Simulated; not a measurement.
## From contact to tunnelling in a linear Tl chain

How fast does the current decay across a gap in a linear Tl chain?

Main program and level: unnamed code; DFT LDA, plane waves, PAW; relaxation of a chain's period, in the first sound run; inputs show where later runs differ.

## (1) Starting point

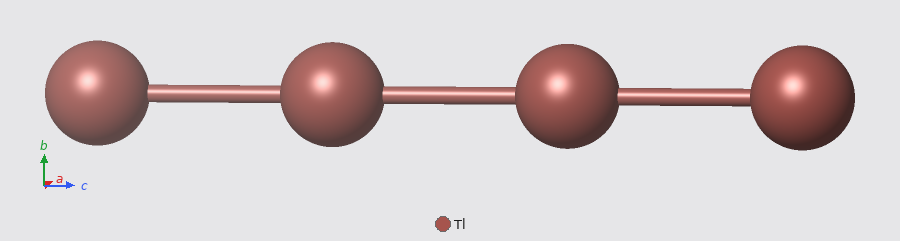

The starting structure, seen from the side, with the c axis across the page (thallium brown). 1×1×3 cells are drawn. Some periodic images of atoms are drawn too.

The cell holds 1 atom: 1 Tl. Its edges and angles: a = 7.500 Å, b = 7.500 Å, c = 2.697 Å, α = 90.0°, β = 90.0°, γ = 90.0°. Vacuum lies along a and b. The structure's axis is c.

## (2) Relaxation of atoms and period

Band widths follow the bond lengths, so the chain is relaxed first. The atoms and the third cell vector are free; the box across stays fixed as vacuum. Moments are seeded so that a magnetic state can form if it lies lower. A Fermi-Dirac smearing is set since the result may be a metal. The pressure printed is a third of the stress's trace over the whole box, vacuum included; only the stress along the axis is relaxed.

input.yaml reads:

```yaml
crystal:
  lattice:
    - [7.5, 0.0, 0.0]
    - [0.0, 7.5, 0.0]
    - [0.0, 0.0, 2.697]
  atoms:
    - { symbol: Tl, position: [0.5, 0.5, 0.0], spin: 0.5 }
magnetization:
  spin_polarized: true
kpoints:
  mp_grid: { grid: [1, 1, 30] }
scf:
  occupations: { method: fermi_dirac, width: 0.05 }
hamiltonian:
  xc: lda
relax:
  cell: { fix: [a, b, alpha, beta, gamma] }
  max_steps: 60
```

On the command line:

```console
> dft run input.yaml --threads 4 --pin off --max-ram 8192MiB --backend cpu --events-out ev --progress --plain --runs-dir out
```

Numbers of over 12 decimals in the logs are rounded to 6 here.

Output:

```text
Engine: dft, aarch64-unknown-linux-gnu
Pseudopotentials: kind: paw
Pseudopotential: Tl, paw, valence charge 13, recommended cutoff 420 eV (normal), Tl.paw
Functional definition: SPW92
  exchange = slater_x
  correlation = pw_c
Crystal: 1 atoms, lattice volume = 151.706 Å³
Basis set: ecut = 420 eV, 3017 PW (Γ)
Bands: 11, of which v1, the nominal top of the filled ones, is band 7 counted from 1 (6 counted from 0)
Symmetry: 16 space group operations
Space group: P4/mmm (ITA 123), of the structure as read, at distance tolerance 5.3e-5 Å
Magnetic group: BNS 123.339 (UNI 999), of the structure as read, at distance tolerance 5.3e-5 Å
k-points: 16 of 30
Non-local potential: Tl, projectors of the file, l = 0: 2, l = 1: 2, l = 2: 2, l = 3: 1
PAW form: soft (Blöchl's): semilocal exchange-correlation on the pseudo side does not see the compensation charge
PAW frozen core: Tl, regenerated for the run's functional, and the local potential with it (the file was generated under x = pbe(κ = 0.804, μ = 0.219515), c = pbe(β = 0.066725))
PAW one-centre angular grid: Tl, 590 points (default); XC on 64 Gauss nodes
Initial density: superposition of atomic densities (neutral atoms: chi_scale 0, normalization atom)
Starting moments: Σ|m| = 0.5 μB on 1 of 1 site
Initial wavefunctions: pseudopotential atomic-orbital guess
Functional: x = slater, c = lda
iter 1 solved again at ethr=1.20e-3 eV; its pass at ethr=3.10e-3 eV (dr2=1.55e-1 eV) is discarded
SCF iter   1: F=—  HF=-11145.138186 eV  |F-HF|=—  |Δ(HF+E_count)|=         —  Δρ=1.07e-2 (↑1.07e-2 ↓7.66e-3)  dr2=1.59e-1  dr2_m=9.43e-2  M=0.102 μB ∫|m|=0.102 μB  β_m=0.30  ethr=1.20e-3  ⟨swp⟩=1.0  Hψ=2860  notcnv=0
preconditioner: auto → LDOS  [metal: Δε(μ)=0.086 eV  Ē_g=14.061 eV  σ=0.050 eV  W_gap=0.41  n_scr=12 (ndim 8)  ℏωp=10.9 eV  f_vac=0.605  D(μ)=1.77/eV (n_scr^D=8)]
spin=Collinear: LDOS preconditioning applied to the charge; magnetization (m = ρ↑ − ρ↓) channel mixes plain (no charge-response kernel on spin).
SCF iter   2: F=—  HF=-11145.118618 eV  |F-HF|=—  |Δ(HF+E_count)|=   1.96e-2  Δρ=7.12e-3 (↑7.12e-3 ↓5.99e-3)  dr2=8.66e-2  dr2_m=4.82e-2  M=0.081 μB ∫|m|=0.081 μB  β_m=0.30  ethr=1.20e-3  ⟨swp⟩=1.0  Hψ=352  notcnv=0
SCF iter   3: F=—  HF=-11145.099050 eV  |F-HF|=—  |Δ(HF+E_count)|=   1.96e-2  Δρ=5.13e-3 (↑3.66e-3 ↓5.13e-3)  dr2=1.92e-2  dr2_m=2.47e-2  M=0.062 μB ∫|m|=0.062 μB  β_m=0.30  ethr=6.66e-4  ⟨swp⟩=2.3  Hψ=721  notcnv=0  defer=3
SCF iter   4: F=—  HF=-11145.098601 eV  |F-HF|=—  |Δ(HF+E_count)|=   4.49e-4  Δρ=3.37e-3 (↑3.37e-3 ↓2.73e-3)  dr2=2.30e-3  dr2_m=1.24e-2  M=0.052 μB ∫|m|=0.052 μB  β_m=0.30  ethr=1.47e-4  ⟨swp⟩=2.2  Hψ=791  notcnv=0  defer=8
SCF iter   5: F=—  HF=-11145.100084 eV  |F-HF|=—  |Δ(HF+E_count)|=   1.48e-3  Δρ=2.21e-3 (↑2.21e-3 ↓2.13e-3)  dr2=1.07e-3  dr2_m=6.28e-3  M=0.045 μB ∫|m|=0.045 μB  β_m=0.30  ethr=1.77e-5  ⟨swp⟩=2.1  Hψ=532  notcnv=0  defer=8
SCF iter   6: F=—  HF=-11145.101407 eV  |F-HF|=—  |Δ(HF+E_count)|=   1.32e-3  Δρ=1.52e-3 (↑1.51e-3 ↓1.52e-3)  dr2=5.34e-5  dr2_m=3.17e-3  M=0.039 μB ∫|m|=0.039 μB  β_m=0.30  ethr=8.21e-6  ⟨swp⟩=2.2  Hψ=467  notcnv=0  defer=8
SCF iter   7: F=—  HF=-11145.101928 eV  |F-HF|=—  |Δ(HF+E_count)|=   5.22e-4  Δρ=1.09e-3 (↑1.07e-3 ↓1.09e-3)  dr2=2.39e-5  dr2_m=1.61e-3  M=0.033 μB ∫|m|=0.034 μB  β_m=0.30  ethr=4.11e-7  ⟨swp⟩=1.6  Hψ=403  notcnv=0  defer=8
SCF iter   8: F=—  HF=-11145.102211 eV  |F-HF|=—  |Δ(HF+E_count)|=   2.83e-4  Δρ=7.70e-4 (↑7.65e-4 ↓7.70e-4)  dr2=6.75e-7  dr2_m=8.19e-4  M=0.029 μB ∫|m|=0.029 μB  β_m=0.30  ethr=1.84e-7  ⟨swp⟩=1.9  Hψ=396  notcnv=0  defer=8
Mixer restart at iter 8: flushing history
spin-set hold released at iteration 8 (site moments contracting): the magnetisation degrees of freedom join the quasi-Newton model from the next iteration; the mixer history was flushed
SCF iter   9: F=—  HF=-11145.102357 eV  |F-HF|=—  |Δ(HF+E_count)|=   1.46e-4  Δρ=5.51e-4 (↑5.48e-4 ↓5.51e-4)  dr2=3.73e-7  dr2_m=4.19e-4  M=0.025 μB ∫|m|=0.025 μB  β_m=0.65  ethr=5.19e-9  ⟨swp⟩=2.5  Hψ=478  notcnv=0  defer=8
SCF iter  10: F=—  HF=-11145.102573 eV  |F-HF|=—  |Δ(HF+E_count)|=   2.15e-4  Δρ=5.12e-5 (↑5.12e-5 ↓5.10e-5)  dr2=1.99e-8  dr2_m=3.63e-6  M=0.011 μB ∫|m|=0.012 μB  β_m=0.82  ethr=7.69e-10  ⟨swp⟩=3.2  Hψ=1410  notcnv=0
SCF iter  11: F=—  HF=-11145.102591 eV  |F-HF|=—  |Δ(HF+E_count)|=   1.87e-5  Δρ=3.26e-5 (↑3.18e-5 ↓3.26e-5)  dr2=4.81e-9  dr2_m=1.44e-6  M=0.007 μB ∫|m|=0.007 μB  β_m=0.91  ethr=1.53e-10  ⟨swp⟩=5.0  Hψ=1171  notcnv=0
SCF iter  12: F=—  HF=-11145.102604 eV  |F-HF|=—  |Δ(HF+E_count)|=   1.25e-5  Δρ=3.04e-6 (↑3.04e-6 ↓2.76e-6)  dr2=4.29e-8  dr2_m=1.06e-9  M=0.000 μB ∫|m|=0.000 μB  β_m=0.78  ethr=3.70e-11  ⟨swp⟩=5.2  Hψ=1286  notcnv=0
SCF iter  13: F=—  HF=-11145.102604 eV  |F-HF|=—  |Δ(HF+E_count)|=   8.87e-9  Δρ=4.61e-7 (↑4.61e-7 ↓4.42e-7)  dr2=7.80e-10  dr2_m=1.08e-10  M=0.000 μB ∫|m|=0.000 μB  β_m=0.82  ethr=3.70e-11  ⟨swp⟩=3.9  Hψ=960  notcnv=0
SCF iter  14: F=-11145.102604 eV  HF=-11145.102604 eV  |F-HF|=2.73e-11  |Δ(HF+E_count)|=  3.09e-10  Δρ=8.94e-8 (↑8.94e-8 ↓8.57e-8)  dr2=4.38e-11  dr2_m=1.72e-12  M=0.000 μB ∫|m|=0.000 μB  ethr=6.00e-12  ⟨swp⟩=2.2  Hψ=702  notcnv=0
WARN: the starting moments were not kept: the SCF closed with an absolute magnetisation of 5.0e-6 μB, where they sum to 0.5 μB in size (1 site). That is at most 0.1 of that sum. Measured as dr2_m measures the in/out step, that magnetisation stands 1.2e-12 eV from none, at or under the dr2_threshold of 1.0e-7 eV: it is no larger than a step whose dr2_m would equal this threshold. The system may hold no moment; this SC [...]
SCF 1 converged in 14 iterations: F = -11145.102604 eV  dr2 = 4.38e-11
  greatest PAW one-centre occupation: 0.964 electrons in one spin orbital (limit 2), on the Tl atom at site 0 (counted from 0), in its partial waves of l = 2
relax step   1: F+E_penalty+E_count = -11145.10260390 eV  Δ(F+E_penalty+E_count) = +0.000e0 eV  max|allowed force component| = 0.000e0 eV/Å  Δτ_max = 0.0000 Å  P = +0.778 GPa  Ω = 151.706 Å³  fix = [a, b, alpha, beta, gamma]  reactions: a +0.204, b +0.204 GPa  (14 SCF iters, dr2 threshold 1.00e-7 eV, accepted)
Crystal: 1 atoms, lattice volume = 156.791 Å³
Basis set: ecut = 420 eV, 3129 PW (Γ)
Initial density: handed on by an earlier stage of this run
Starting moments: Σ|m| = 0.5 μB on 1 of 1 site; this step starts from the density that it was given
Initial wavefunctions: those handed on with the density
iter 1 solved again at ethr=1.61e-5 eV; its pass at ethr=3.10e-3 eV (dr2=2.10e-3 eV) is discarded
[...]
SCF iter   5: F=-11145.164938 eV  HF=-11145.164938 eV  |F-HF|=6.36e-8  |Δ(HF+E_count)|=   7.03e-7  Δρ=3.78e-6 (↑3.78e-6 ↓3.59e-6)  dr2=3.52e-9  dr2_m=1.92e-8  M=-0.002 μB ∫|m|=0.002 μB  β_m=0.85  ethr=7.69e-10  ⟨swp⟩=4.3  Hψ=1136  notcnv=0
iter 6 did not close the SCF: its close was put off for a magnetic moment that had not settled (scf_convergence_deferred on its scf_iter line)
SCF iter   6: F=-11145.164938 eV  HF=-11145.164938 eV  |F-HF|=3.72e-8  |Δ(HF+E_count)|=   1.08e-7  Δρ=2.60e-6 (↑2.57e-6 ↓2.60e-6)  dr2=1.05e-10  dr2_m=9.86e-9  M=-0.001 μB ∫|m|=0.001 μB  β_m=0.92  ethr=2.71e-11  ⟨swp⟩=1.1  Hψ=1062  notcnv=0
iter 7 did not close the SCF: its close was put off for a magnetic moment that had not settled (scf_convergence_deferred on its scf_iter line)
SCF iter   7: F=-11145.164939 eV  HF=-11145.164939 eV  |F-HF|=4.76e-9  |Δ(HF+E_count)|=   1.31e-7  Δρ=9.06e-7 (↑9.06e-7 ↓8.98e-7)  dr2=2.20e-11  dr2_m=1.20e-9  M=-0.000 μB ∫|m|=0.000 μB  β_m=0.96  ethr=1.00e-12  ⟨swp⟩=1.0  Hψ=1286  notcnv=0
SCF iter   8: F=-11145.164939 eV  HF=-11145.164939 eV  |F-HF|=1.27e-11  |Δ(HF+E_count)|=   1.88e-8  Δρ=5.63e-8 (↑4.51e-8 ↓5.63e-8)  dr2=1.61e-12  dr2_m=3.51e-12  M=-0.000 μB ∫|m|=0.000 μB  ethr=1.00e-12  ⟨swp⟩=1.0  Hψ=1249  notcnv=0
the starting moments were not kept: the SCF closed with an absolute magnetisation of 1.9e-5 μB, where they sum to 0.5 μB in size (1 site). That is at most 0.1 of that sum. Measured as dr2_m measures the in/out step, that magnetisation stands 1.7e-11 eV from none, at or under the dr2_threshold of 1.0e-7 eV: it is no larger than a step whose dr2_m would equal this threshold.
SCF 3 converged in 8 iterations: F = -11145.164939 eV  dr2 = 1.61e-12
relax step   3: F+E_penalty+E_count = -11145.16493859 eV  Δ(F+E_penalty+E_count) = -2.313e-2 eV  max|allowed force component| = 0.000e0 eV/Å  Δτ_max = 0.0000 Å  P = +0.251 GPa  Ω = 161.666 Å³  energy of the carried Pulay correction = -4.704e-4 eV  fix = [a, b, alpha, beta, gamma]  reactions: a +0.170, b +0.170 GPa  (8 SCF iters, dr2 threshold 1.00e-7 eV, accepted)
[...]
relax step   4: F+E_penalty+E_count = -11145.16534062 eV  Δ(F+E_penalty+E_count) = -4.020e-4 eV  max|allowed force component| = 0.000e0 eV/Å  Δτ_max = 0.0000 Å  P = -0.001 GPa  Ω = 165.470 Å³  energy of the carried Pulay correction = -6.397e-4 eV  fix = [a, b, alpha, beta, gamma]  reactions: a +0.169, b +0.169 GPa  (8 SCF iters, dr2 threshold 1.00e-7 eV, accepted)
[...]
relax step   5: F+E_penalty+E_count = -11145.16739188 eV  Δ(F+E_penalty+E_count) = -2.051e-3 eV  max|allowed force component| = 0.000e0 eV/Å  Δτ_max = 0.0000 Å  P = +0.107 GPa  Ω = 163.745 Å³  energy of the carried Pulay correction = -5.636e-4 eV  fix = [a, b, alpha, beta, gamma]  reactions: a +0.169, b +0.169 GPa  (8 SCF iters, dr2 threshold 1.00e-7 eV, accepted)
Initial wavefunctions: pseudopotential atomic-orbital guess (no wavefunctions were taken with the density)
iter 1 solved again at ethr=1.57e-7 eV; its pass at ethr=3.10e-3 eV (dr2=2.05e-5 eV) is discarded
SCF iter   1: F=—  HF=-11145.167794 eV  |F-HF|=—  |Δ(HF+E_count)|=         —  Δρ=2.36e-5 (↑2.36e-5 ↓2.36e-5)  dr2=5.43e-7  dr2_m=4.34e-13  M=0.000 μB ∫|m|=0.000 μB  β_m=0.30  ethr=1.57e-7  ⟨swp⟩=3.4  Hψ=3262  notcnv=0
preconditioner: auto → none  [insulator: Δε(μ)=0.126 eV  Ē_g=13.553 eV  σ=0.050 eV  W_gap=0.56  n_scr=12 (ndim 8)  ℏωp=10.5 eV  f_vac=0.639  D(μ)=2.22/eV (n_scr^D=8)  ε∞_Penn≈1.6]
SCF iter   2: F=—  HF=-11145.167803 eV  |F-HF|=—  |Δ(HF+E_count)|=   8.62e-6  Δρ=1.60e-5 (↑1.60e-5 ↓1.59e-5)  dr2=1.95e-7  dr2_m=2.96e-13  M=0.000 μB ∫|m|=0.000 μB  β_m=0.50  ethr=4.18e-9  ⟨swp⟩=2.2  Hψ=551  notcnv=0
SCF iter   3: F=—  HF=-11145.167808 eV  |F-HF|=—  |Δ(HF+E_count)|=   4.97e-6  Δρ=3.93e-6 (↑3.93e-6 ↓3.93e-6)  dr2=9.90e-9  dr2_m=1.51e-13  M=0.000 μB ∫|m|=0.000 μB  β_m=0.58  ethr=1.50e-9  ⟨swp⟩=2.0  Hψ=566  notcnv=0
SCF iter   4: F=—  HF=-11145.167808 eV  |F-HF|=—  |Δ(HF+E_count)|=   3.44e-7  Δρ=2.96e-7 (↑2.96e-7 ↓2.96e-7)  dr2=1.54e-10  dr2_m=9.58e-14  M=0.000 μB ∫|m|=0.000 μB  β_m=0.70  ethr=7.62e-11  ⟨swp⟩=2.0  Hψ=550  notcnv=0
SCF iter   5: F=-11145.167808 eV  HF=-11145.167808 eV  |F-HF|=1.82e-12  |Δ(HF+E_count)|=   1.15e-9  Δρ=1.72e-8 (↑1.68e-8 ↓1.72e-8)  dr2=7.26e-13  dr2_m=5.81e-14  M=0.000 μB ∫|m|=0.000 μB  ethr=1.00e-12  ⟨swp⟩=4.0  Hψ=1602  notcnv=0
the starting moments were not kept: the SCF closed with an absolute magnetisation of 3.8e-6 μB, where they sum to 0.5 μB in size (1 site). That is at most 0.1 of that sum. Measured as dr2_m measures the in/out step, that magnetisation stands 6.6e-13 eV from none, at or under the dr2_threshold of 1.0e-11 eV: it is no larger than a step whose dr2_m would equal this threshold.
SCF 6 converged in 5 iterations: F = -11145.167808 eV  dr2 = 7.26e-13
relax step   6: F+E_penalty+E_count = -11145.16780810 eV  Δ(F+E_penalty+E_count) = -4.162e-4 eV  max|allowed force component| = 0.000e0 eV/Å  Δτ_max = 0.0000 Å  P = +0.105 GPa  Ω = 163.745 Å³  fix = [a, b, alpha, beta, gamma]  reactions: a +0.168, b +0.168 GPa  stress off target by 2.04e-2 GPa on what of the cell is left free  SCF on the basis re-selected at this cell (its energy is not comparable with the rows above)  (5 SCF iters)
basis re-selected at this cell: Δ(F+E_penalty+E_count) = -4.162e-4 eV, ΔP = -0.002 GPa vs the last step (what re-selecting the basis moved, of the pressure what is left beyond the Pulay correction that the steps carried, after the strain that the cell walked since its last selection, with what the two solves' SCF thresholds leave and, on support functions, any second-order correction that the steps lacked; it is no measure of the basis error at this ecutwfc). This SCF's stress stands 2.04e-2 GPa from its target on what of the cell is left free (relax.cell.stress_tol is 5.00e-2 GPa) and its largest allowed force component is 0.00e0 eV/Å (relax.f_tol is 1.00e-2 eV/Å): [rest of the remark cut]
SCF converged after 5 iterations
Magnetization: 0.0000 μB (6.5000 up, 6.5000 down)
Absolute magnetization: 0.0000 μB (∫|ρ↑−ρ↓|, with the PAW one-centre terms)
Spin contamination: 0.0000 ħ² per cell (⟨S²⟩ above its minimum at these occupations)
Per-site moments (μB) at R_I (Å): [(7.129331799079283e-7, 1.200797)]
Free energy (F): -11145.167808 eV
Harris-Foulkes:  -11145.167808 eV  (|F-HF|=1.82e-12)
Internal energy: -11145.149323 eV  (E = F + TS)
E sigma→0 (E₀):  -11145.158565 eV
Entropy (-TS):   -0.018485 eV (-18.485 meV/atom)
Fermi energy:    -1.043535 eV
--- Per-component energies (eV) ---
  E_band       = -144.725642
  E_kinetic    = 332.601612
  E_local      = -2221.867901  (includes V_loc(G=0)·N_el)
  E_nonlocal   = 321.473892
  E_hartree    = 919.232112
  E_xc         = -227.509519
  E_vxc        = -141.194964  (∫ρ·V_xc dr)
  E_paw        = -9867.615496  (= ΣΔE_a)
  E_vpaw       = -274.202548  (= ΣTr[D̂ρ^β])
  E_aug_tail   = 0.000032  (compensation charges beyond the density's cutoff)
  E_ewald      = -401.322494
  E_core_change = -0.141561  (= ΣΔE_core)
  E_smearing   = -0.018485  (= −TS)
  E_closure    = -0.000000  (closes the sum)
  Σ components = -11145.167808   (vs F -11145.167808, Δ=0.00e0)
--- Forces (eV/Å), atoms counted from 1 ---
  atom   1  Tl    -0.00000000     0.00000000     0.00000000
  max |Σ_I F_I| component: 6.31e-30 eV/Å
--- Stress (GPa, compression-positive) ---
        0.167877      -0.000000       0.000000
       -0.000000       0.167877       0.000000
        0.000000       0.000000      -0.020350
  P = ⅓ Tr σ = 0.1051 GPa (1.051 kbar)
--- Relaxed structure (5 steps of the walk, 5 accepted, 1 SCFs on fresh bases) ---
  F+E_penalty+E_count = -11145.16780810 eV   max|allowed force component| = 0.000e0 eV/Å   (the final SCF, on the basis selected at the relaxed cell)
  cell:  # Å, volume = 163.7450 Å³
    - [7.5, 0, 0]
    - [0, 7.5, 0]
    - [0, 0, 2.911022]
  atoms:
    - { symbol: Tl, position: [0.5, 0.5, 0] }
```

Run time: 7.2 s. Hardware: 4 threads of Arm Neoverse V1, shared host; peak memory 0.42 GiB.

The steps of the relaxation:

```tsv
step	energy less that of the first step (eV)	largest force component (eV/Å)	pressure (GPa)	volume (Å³)
1	0.0000	0.0000	0.78	151.71
2	-0.0392	0.0000	0.44	156.79
3	-0.0623	0.0000	0.25	161.67
4	-0.0627	0.0000	0.00	165.47
5	-0.0648	0.0000	0.11	163.74
6*	-0.0652	0.0000	0.11	163.74
```

Relaxation steps marked * repeat the geometry before them on a plane-wave basis chosen anew for their cell, so energy and pressure can jump there.

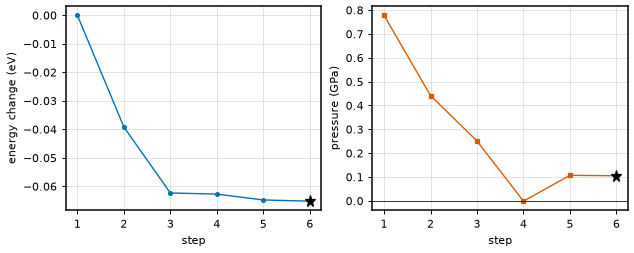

Energy and pressure along the relaxation. Stars mark steps on a basis chosen anew.

```tsv
cell as run	before	after	change
c (Å)	2.697	2.911	+7.9 %
```

Final coordinates:

```
Tl
1.0
     7.50000    0.00000    0.00000
     0.00000    7.50000    0.00000
     0.00000    0.00000    2.91102
Tl
1
Direct
  0.50000 0.50000 0.00000
```

This step gave:

- energy at zero smearing: -11145.1586 eV
- cell length along the wire: 2.911 Å

The cell's length comes to 2.911 Å with no moment.

[end of part 1 of 4]

[Logs are printed without paths, hosts, clocks, repeated set-up lines and the standing remarks that a program may print on its own settings, such as how far it seeks lower states.]

[Hosts, paths, dates, database ids (printed as entryN), source tags and the programs' standing remarks are cut or masked in the printed files.]
